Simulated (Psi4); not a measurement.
## Property calculation of BHBrCl

System: BHBrCl, SMILES ClBBr.
Method: PBE/6-31G*, RKS (Psi4 1.11).

The geometry comes from this level: PBE0-D4/def2-TZVP.

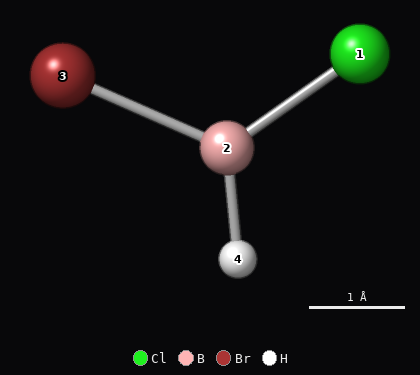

Fig. 1: The structure as given in the input (ball-and-stick view, seen on its broad side; atoms are numbered from 1 in the order of the input).

Input (calc.py):
```python
import psi4

psi4.set_memory(1600000000)
psi4.set_num_threads(1)
psi4.set_output_file('run.log', False)

m = psi4.geometry("""
0 1
Cl    -1.581100    -0.566000     0.167500
B     -0.009700     0.106300    -0.098000
Br     1.529300    -0.664800     0.696100
H      0.116900     1.064300    -0.785900
symmetry c1
""")

psi4.set_options({
    'basis': '6-31G*',
    'puream': True,
    'scf_type': 'pk',
    'dft_radial_points': 99,
    'dft_spherical_points': 590,
    'd_convergence': 1e-05,
    'e_convergence': 1e-05,
})

e_tot, wfn = psi4.energy('pbe', return_wfn=True)
psi4.oeprop(wfn, 'DIPOLE', 'QUADRUPOLE', 'MULLIKEN_CHARGES', 'LOWDIN_CHARGES', title='PBE')
print(f'total energy {e_tot:.8f} hartree = {e_tot * 27.211386:.5f} eV')
for k, v in sorted(psi4.core.scalar_variables().items()):
    print(f'{k:45s} {v:18.10f}')
```

Machine: 1 thread of Intel Xeon (Sapphire Rapids), 16 GiB of memory available, shared host.

Launched with:
```bash
python calc.py
```

The program's output:
```
h
    h
    h

    -----------------------------------------------------------------------

    Memory:     1.5 GiB
    Threads:    1
                ecpint, einsums, f̶o̶r̶t̶e̶, gauxc, gcp, g̶d̶m̶a̶, geometric, g̶p̶u̶_̶d̶f̶c̶c̶,
                i̶n̶t̶e̶g̶r̶a̶t̶o̶r̶x̶x̶, i̶p̶i̶, libefp, m̶d̶i̶, m̶p̶2̶d̶, m̶r̶c̶c̶, ooo,
                o̶p̶e̶n̶f̶e̶r̶m̶i̶o̶n̶p̶s̶i̶4̶, pcmsolver, p̶s̶i̶4̶f̶o̶c̶k̶c̶i̶, p̶s̶i̶x̶a̶s̶,
                p̶y̶e̶i̶n̶s̶u̶m̶s̶, r̶e̶s̶p̶, s̶i̶m̶i̶n̶t̶, s̶n̶s̶m̶p̶2̶,
                v̶2̶r̶d̶m̶_̶c̶a̶s̶s̶c̶f̶

   => Loading Basis Set <=

    Name: 6-31G*
    Role: ORBITAL
    Keyword: BASIS

         ---------------------------------------------------------
                                   SCF
                              RKS Reference
                        1 Threads,   1525 MiB Core
         ---------------------------------------------------------

  ==> Geometry <==

    Molecular point group: c1
    Full point group: C1

    Geometry (in Angstrom), charge = 0, multiplicity = 1:

       Center              X                  Y                   Z               Mass
    ------------   -----------------  -----------------  -----------------  -----------------
         CL          -2.100634078339    -0.009908169807    -0.300485337548    34.968852682000
         B           -0.529234078339     0.662391830193    -0.565985337548    11.009305360000
         BR           1.009765921661    -0.108708169807     0.228114662452    78.918337600000
         H           -0.402634078339     1.620391830193    -1.253885337548     1.007825032230

  Running in c1 symmetry.

  Rotational constants: A =      1.44064  B =      0.06822  C =      0.06514 [cm^-1]
  Rotational constants: A =  43189.37945  B =   2045.18657  C =   1952.71772 [MHz]
  Nuclear repulsion =  187.288101137380011

  Charge       = 0
  Multiplicity = 1
  Electrons    = 58
  Nalpha       = 29
  Nbeta        = 29

  ==> Algorithm <==

  SCF Algorithm Type is PK.
  DIIS enabled.
  MOM disabled.
  Fractional occupation disabled.
  Guess Type is SAD.
  Energy threshold   = 1.00e-05
  Density threshold  = 1.00e-05
  Integral threshold = 1.00e-12

  ==> Primary Basis <==

  Basis Set: 6-31G*
    Blend: 6-31G*
    Number of shells: 28
    Number of basis functions: 66
    Number of Cartesian functions: 71
    Spherical Harmonics?: true
    Max angular momentum: 2

  ==> DFT Potential <==

   => LibXC <=

    Version 7.1.2

   => Composite Functional: PBE <=

    PBE GGA Exchange-Correlation Functional

    Deriv               =              1
    GGA                 =           TRUE
    Meta                =          FALSE

    Exchange Hybrid     =          FALSE
    MP2 Hybrid          =          FALSE

   => Exchange Functionals <=

    1.0000     XC_GGA_X_PBE

   => Correlation Functionals <=

    1.0000     XC_GGA_C_PBE

   => LibXC Density Thresholds  <==

    XC_GGA_C_PBE:  1.00E-12
    XC_GGA_X_PBE:  1.00E-15

   => Molecular Quadrature <=

    Radial Scheme          =       TREUTLER
    Pruning Scheme         =           NONE
    Nuclear Scheme         =       TREUTLER

    Blocking Scheme        =         OCTREE
    BS radius alpha        =              1
    Pruning alpha          =              1
    Radial Points          =             99
    Spherical Points       =            590
    Total Points           =         216012
    Total Blocks           =           1637
    Max Points             =            256
    Max Functions          =             65
    Weights Tolerance      =       1.00E-15

  ==> Integral Setup <==

  Using in-core PK algorithm.
   Calculation information:
      Number of atoms:                   4
      Number of AO shells:              28
      Number of primitives:             89
      Number of atomic orbitals:        71
      Number of basis functions:        66

      Integral cutoff                 1.00e-12
      Number of threads:                 1

  Performing in-core PK
  Using 4890732 doubles for integral storage.
  We computed 72267 shell quartets total.
  Whereas there are 82621 unique shell quartets.

  ==> DiskJK: Disk-Based J/K Matrices <==

    J tasked:                  Yes
    K tasked:                   No
    wK tasked:                  No
    Memory [MiB]:              842
    Schwarz Cutoff:          1E-12

  Cached 100.0% of DFT collocation blocks in 0.295 [GiB].

  Minimum eigenvalue in the overlap matrix is 1.1373059413E-02.
  Reciprocal condition number of the overlap matrix is 2.8327955394E-03.
    Using symmetric orthogonalization.

  ==> Pre-Iterations <==

  SCF Guess: Superposition of Atomic Densities via on-the-fly atomic UHF (no occupation information).

   -------------------------
    Irrep   Nso     Nmo
   -------------------------
     A         66      66
   -------------------------
    Total      66      66
   -------------------------

  ==> Iterations <==

                        Total Energy        Delta E     RMS |[F,P]|

   @RKS iter SAD: -3057.44599176022939   -3.05745e+03   0.00000e+00
   @RKS iter   1: -3058.58044110221590   -1.13445e+00   2.32997e-02 DIIS/ADIIS
   @RKS iter   2: -3058.52393573709196    5.65054e-02   2.39072e-02 DIIS/ADIIS
   @RKS iter   3: -3058.90980830308217   -3.85873e-01   1.95860e-03 DIIS/ADIIS
   @RKS iter   4: -3058.92047564185214   -1.06673e-02   9.50778e-04 DIIS/ADIIS
   @RKS iter   5: -3058.92330610275030   -2.83046e-03   2.03874e-04 DIIS/ADIIS
   @RKS iter   6: -3058.92340107310793   -9.49704e-05   7.83097e-05 DIIS
   @RKS iter   7: -3058.92341764488128   -1.65718e-05   1.11299e-05 DIIS
   @RKS iter   8: -3058.92341800617851   -3.61297e-07   2.04621e-06 DIIS
  Energy and wave function converged.

  ==> Post-Iterations <==

   Electrons on quadrature grid:
      Ntotal   =   58.0000000785 ; deviation = 7.847e-08

    Orbital Energies [Eh]
    ---------------------

    Doubly Occupied:

       1A   -480.975690     2A   -100.680478     3A    -61.831440
       4A    -55.748002     5A    -55.746212     6A    -55.745073
       7A     -9.197176     8A     -8.437997     9A     -7.019203
      10A     -7.014081    11A     -7.010867    12A     -6.600891
      13A     -6.312425    14A     -6.305962    15A     -6.302414
      16A     -2.495434    17A     -2.493984    18A     -2.491438
      19A     -2.486506    20A     -2.486253    21A     -0.791793
      22A     -0.732843    23A     -0.472932    24A     -0.386505
      25A     -0.377285    26A     -0.339226    27A     -0.287864
      28A     -0.284017    29A     -0.267539

    Virtual:

      30A     -0.098757    31A      0.013699    32A      0.069626
      33A      0.133682    34A      0.197614    35A      0.273894
      36A      0.278966    37A      0.287630    38A      0.308458
      39A      0.351054    40A      0.380954    41A      0.384962
      42A      0.424904    43A      0.434127    44A      0.510274
      45A      0.519349    46A      0.532145    47A      0.553533
      48A      0.661493    49A      0.718672    50A      0.726242
      51A      0.776559    52A      0.783455    53A      0.813313
      54A      0.860818    55A      0.954439    56A      1.018684
      57A      1.253344    58A      1.372131    59A      1.585384
      60A      1.678498    61A      1.750711    62A      4.571804
      63A      4.575145    64A      4.633789    65A      4.686286
      66A      4.813425

    Final Occupation by Irrep:
              A
    DOCC [    29 ]
    NA   [    29 ]
    NB   [    29 ]

  @RKS Final Energy: -3058.92341800617851

   => Energetics <=

    Nuclear Repulsion Energy =            187.2881011373800106
    One-Electron Energy =               -4623.3202027595289110
    Two-Electron Energy =                1500.4947649872806323
    DFT Exchange-Correlation Energy =    -123.3860813713104392
    Empirical Dispersion Energy =           0.0000000000000000
    VV10 Nonlocal Energy =                  0.0000000000000000
    Total Energy =                      -3058.9234180061785082

Computation Completed

Properties will be evaluated at   0.000000,   0.000000,   0.000000 [a0]

Properties computed using the SCF density matrix

 Multipole Moments:

 ------------------------------------------------------------------------------------
     Multipole            Electronic (a.u.)      Nuclear  (a.u.)        Total (a.u.)
 ------------------------------------------------------------------------------------

 L = 1.  Multiply by 2.5417464519 to convert [e a0] to [Debye]
 Dipole X            :          6.4692803           -6.4586616            0.0106187
 Dipole Y            :         -1.6918490            1.8124857            0.1206367
 Dipole Z            :          2.1954855           -2.2828828           -0.0873973
 Magnitude           :                                                    0.1493461

 ------------------------------------------------------------------------------------

	total time  =          4 seconds =       0.07 minutes

Properties will be evaluated at   0.000000,   0.000000,   0.000000 [a0]

Properties computed using the PBE density matrix

 Multipole Moments:

 ------------------------------------------------------------------------------------
     Multipole            Electronic (a.u.)      Nuclear  (a.u.)        Total (a.u.)
 ------------------------------------------------------------------------------------

 L = 1.  Multiply by 2.5417464519 to convert [e a0] to [Debye]
 Dipole X            :          6.4692803           -6.4586616            0.0106187
 Dipole Y            :         -1.6918490            1.8124857            0.1206367
 Dipole Z            :          2.1954855           -2.2828828           -0.0873973
 Magnitude           :                                                    0.1493461

 L = 2.  Multiply by 1.3450342976 to convert [e a0^2] to [Debye ang]
 Quadrupole XX       :       -428.4910938          400.9048444          -27.5862494
 Quadrupole XY       :         20.7059503          -21.0455040           -0.3395537
 Quadrupole XZ       :        -74.1070178           74.2606525            0.1536346
 Quadrupole YY       :        -45.8129096           18.6936838          -27.1192259
 Quadrupole YZ       :         16.9611089          -16.8683530            0.0927559
 Quadrupole ZZ       :        -50.2914779           23.3195903          -26.9718876
 Traceless XX        :       -253.6259334          253.2654716           -0.3604618
 Traceless YY        :        129.0522508         -128.9456891            0.1065617
 Traceless ZZ        :        124.5736825         -124.3197825            0.2539000

 ------------------------------------------------------------------------------------
  Mulliken Charges: (a.u.)
   Center  Symbol    Alpha    Beta     Spin     Total
       1    CL     8.51565  8.51565  0.00000 -0.03129
       2     B     2.49816  2.49816  0.00000  0.00368
       3    BR    17.52232 17.52232  0.00000 -0.04463
       4     H     0.46388  0.46388  0.00000  0.07225

   Total alpha = 29.00000, Total beta = 29.00000, Total charge =  0.00000

  Lowdin Charges: (a.u.)
   Center  Symbol    Alpha    Beta     Spin     Total
       1    CL     8.43463  8.43463  0.00000  0.13075
       2     B     2.64538  2.64538  0.00000 -0.29076
       3    BR    17.45358 17.45358  0.00000  0.09284
       4     H     0.46641  0.46641  0.00000  0.06718

  Total alpha = 29.00000, Total beta = 29.00000, Total charge =  0.00000
```

Standard output:
```
total energy -3058.92341801 hartree = -83237.54587 eV
CURRENT ENERGY                                  -3058.9234180062
CURRENT REFERENCE ENERGY                        -3058.9234180062
DD SOLVATION ENERGY                                 0.0000000000
DFT FUNCTIONAL TOTAL ENERGY                     -3058.9234180062
DFT TOTAL ENERGY                                -3058.9234180062
DFT VV10 ENERGY                                     0.0000000000
DFT XC ENERGY                                    -123.3860813713
GRID ELECTRONS ALPHA                               29.0000000392
GRID ELECTRONS BETA                                29.0000000392
GRID ELECTRONS TOTAL                               58.0000000785
NUCLEAR REPULSION ENERGY                          187.2881011374
ONE-ELECTRON ENERGY                             -4623.3202027595
PCM POLARIZATION ENERGY                             0.0000000000
PE ENERGY                                           0.0000000000
SCF ITERATION ENERGY                            -3058.9234180062
SCF ITERATIONS                                      8.0000000000
SCF TOTAL ENERGY                                -3058.9234180062
TWO-ELECTRON ENERGY                              1500.4947649873
XC GRID RADIAL POINTS                              99.0000000000
XC GRID SPHERICAL POINTS                          590.0000000000
XC GRID TOTAL POINTS                           216012.0000000000
```

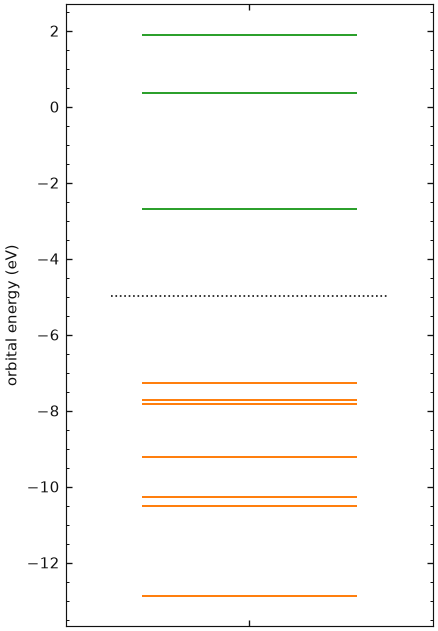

Fig. 2: Orbital energies near the frontier; the dotted line parts filled from empty levels, and levels within 0.02 eV of each other stand side by side. Highest filled −7.28 eV, lowest empty −2.69 eV, 4.59 eV apart.

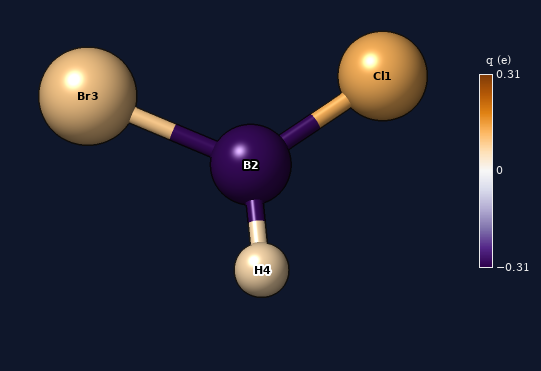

Fig. 3: Löwdin charges, as the colour of each atom (ball-and-stick view, seen at a tilt; atoms are numbered from 1 in the order of the input). By element: Cl +0.13, B −0.29, Br +0.09 and H +0.07 e.

Summary:

```tsv
quantity	value
outcome	converged
total energy	−3058.923418 hartree
basis functions	66
HOMO	−7.28 eV
LUMO	−2.69 eV
dipole moment	0.38 D
wall time	5.4 s
peak memory	0.57 GiB
```
